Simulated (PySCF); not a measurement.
## Electronic structure of C5H9F3O in real space

The calculation's input:

```
{"job": {"kind": "nmr", "xc": "PBE0", "basis": "pcSseg-1", "pop": false}, "charge": 0, "multiplicity": 1}
C      2.674600    -0.250500     0.698400
C      1.797600    -1.173200    -0.257800
O      0.727700    -0.581900    -0.945000
C     -0.459400    -0.352700    -0.123500
C     -1.725500    -0.578100    -0.929400
C     -2.907100     0.054800    -0.228000
F     -3.137500     1.354800    -0.502300
F     -4.043800    -0.635100    -0.457100
F     -2.748000     0.026200     1.070100
H      3.490000    -0.796300     1.054700
H      2.881700     0.653300     0.150900
H      1.955200    -0.066400     1.461500
H      2.384900    -1.507300    -1.153900
H      1.534000    -2.133900     0.157800
H     -0.546800    -1.103900     0.701100
H     -0.316700     0.652100     0.344100
H     -1.579700    -0.145500    -1.876900
H     -1.864300    -1.628800    -1.160600
```

Command:

```sh
OMP_NUM_THREADS=1 python probes_run.py task.json out
```

Geometry: GFN2-xTB, MD frame at 250 fs, 300 K.

These are results of PySCF, PBE0/pcSseg-1, SCF density, gas phase, non-relativistic, not measurements.

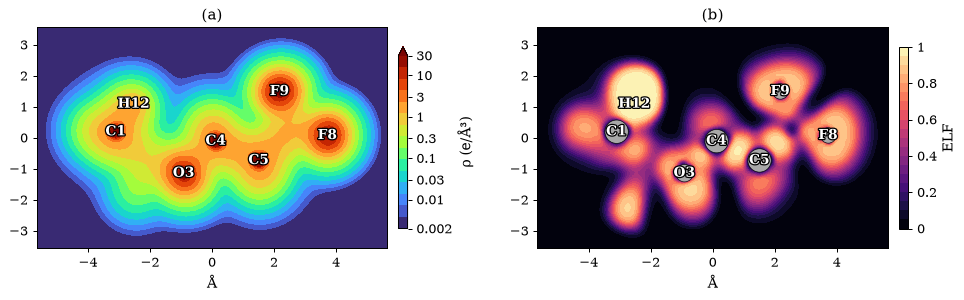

Figure 1. (a) electron density; (b) ELF on the plane of atoms O3, C4 and C5. Grey discs cover the atomic cores in the ELF map.

> Read the bonding off the picture.

Atoms in the plane: C, O, F and H.
C–C (1.52 Å): ρ at the midpoint is about 1.7 e/Å³; the ELF peaks at about 0.95 between the atoms; a covalent bond.
C–H (1.06 Å): ρ is about 2.1 e/Å³ halfway; the ELF climbs to about 1 towards the hydrogen, as it does in any bond to H (an ordinary covalent bond to hydrogen).
C–O (1.46 Å): ρ is about 1.8 e/Å³ halfway, with its minimum of 1.6 e/Å³ about 0.6 Å from C; the ELF peaks at about 0.90 between the atoms (a shared but strongly polarised pair).
The ELF also peaks beside O3, F8 and F9, away from the bonds: lone-pair regions.

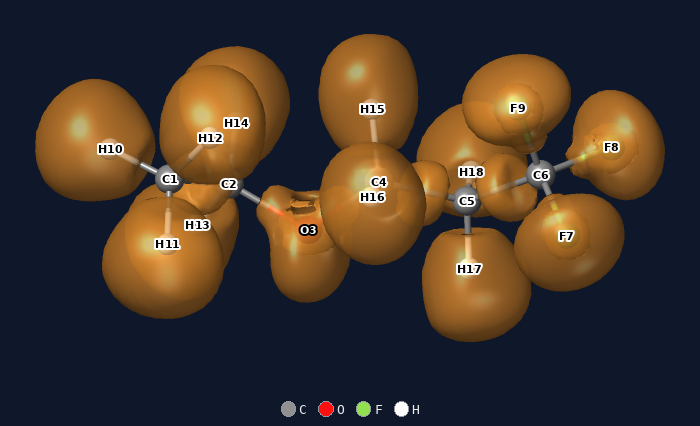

Figure 2. Isosurface of the ELF at 0.75 (orange), seen from one side. Only the valence region is drawn (cores and ρ < 0.01 e/Å³ removed).

> What do the ELF domains correspond to?

At this value the surface marks out three regions between bonded C–C atoms (shared pairs), nine regions around hydrogen nuclei, three regions on F in which the atom's valence shell and bonds are merged and one region on O in which the atom's valence shell and bonds are merged.


C–F (1.31 Å): the ELF peaks at about 0.85 between the atoms (a shared but strongly polarised pair). C–O (1.40 Å): the ELF peaks at about 0.90 between the atoms: a shared but strongly polarised pair.

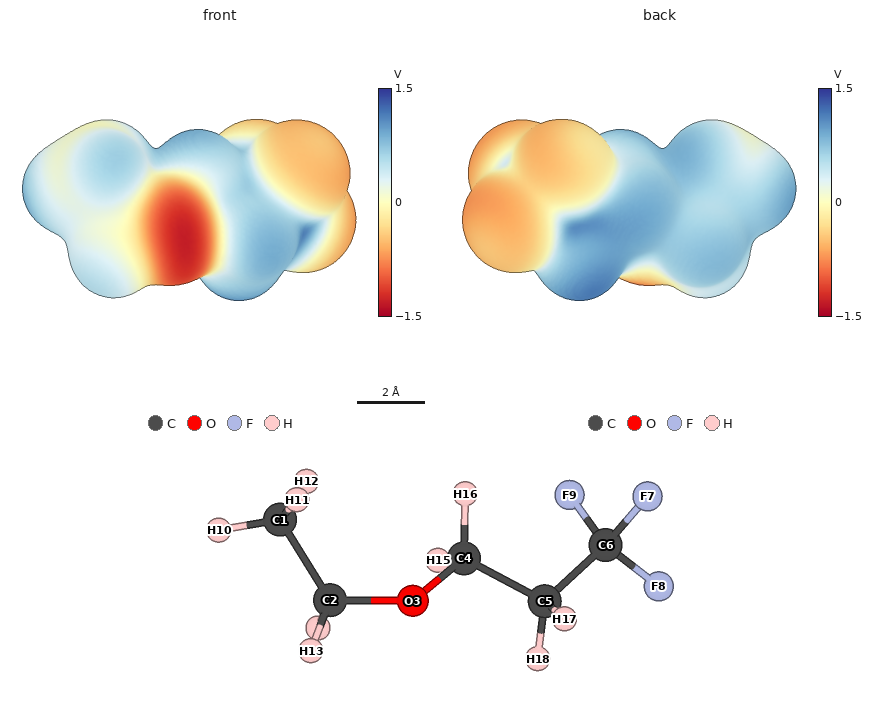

Figure 3. The molecular electrostatic potential painted on the density surface at 0.002 e/bohr³, seen from the front and from behind; red is negative and blue positive. The bare structure is drawn below in the same view.

> Where is the surface potential most negative and most positive?

The most negative region (about −1.3 V) lies over O3, the most positive (about +1.1 V) over C6 and H18. O3 is a likely acceptor of a hydrogen bond.

> What dipole moment does the calculation give?

Its dipole moment is 2.31 D.

Time and hardware: the PBE0/pcSseg-1 NMR shielding run behind this (18 atoms in its input) took 19 s on one thread of AMD EPYC 9R45, with a peak memory of 0.86 GiB. The host was shared, so the time is rough.
